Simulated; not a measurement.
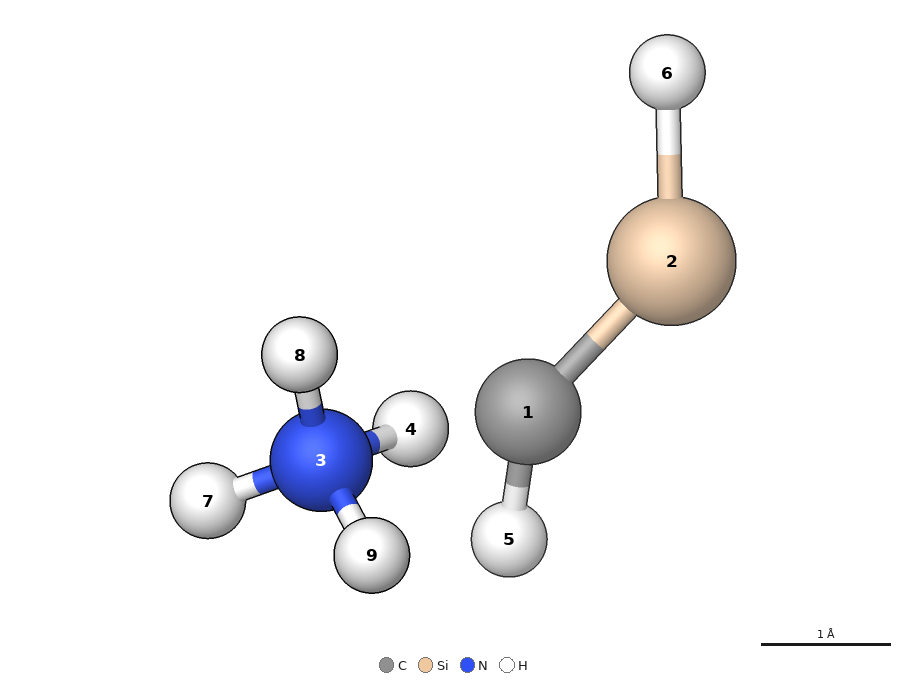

Atoms carry their numbers in the input. Charge +1, singlet. The computed structure is the end point of a PBE0-D4/def2-TZVP optimisation. No frequency run is at hand to confirm it as a minimum.

Give these bond angles: Si2–C1–H5, C1–Si2–H6.

```json
{"angle": "Si2–C1–H5", "degrees": "143.1"}
{"angle": "C1–Si2–H6", "degrees": "135.5"}
```

Run time: the PBE0-D4/def2-TZVP run behind this (9 atoms in its input) needed 79 s of wall time on 2 threads of Arm Neoverse V2. The host was shared with other jobs. The program was a development build.
